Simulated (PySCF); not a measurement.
Cu(CO)(NH2) (CH2CuNO).

Method: PBE0/def2-TZVP; geometry: GFN2-xTB; program: PySCF. This is a single-reference result, which may miss multireference character in this system. No frequency check shows the geometry to be a minimum. A basis without diffuse functions makes polarisabilities too small. GFN2-xTB bond lengths at metals and heavier atoms can be off by up to 0.1 Å and shapes distorted, which carries into these values.

Coordinates in Å:

```
Cu1     -0.3186    0.0005    0.0000
C2       1.4177   -0.0004    0.0000
O3       2.5624   -0.0005    0.0000
N4      -2.0637   -0.0008    0.0000
H5      -2.6583   -0.8187    0.0000
H6      -2.6610    0.8151    0.0000
```

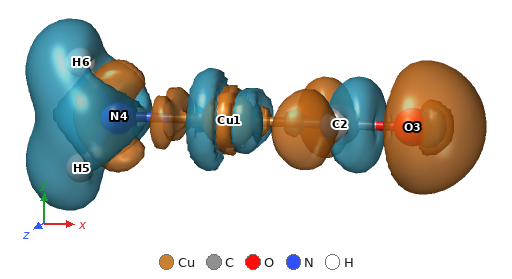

Change of the electron density in a uniform field of 0.51 V/Å, surfaces at ±0.005 e/Å³ (light blue: gain, orange: loss).

The field was applied in both directions; the picture shows the one opposite to the script's first.

Question: Along which Cartesian direction does the field point?

Answer: Along +x: electrons gather on the −x side, against the field.

Question: What dipole is induced, and what polarisability does it imply?

Answer: The induced dipole is 1.96 D (along the field); α along this axis, from the fields in both directions, is 83 bohr³ (12.3 Å³). The response isn't linear: the two directions induce 2.26 and 1.96 D.

Run time: 65 s on 1 thread of Intel(R) Xeon(R) Processor @ 2.50GHz (Skylake/Cascade Lake), on a shared host, peak memory 0.65 GiB.
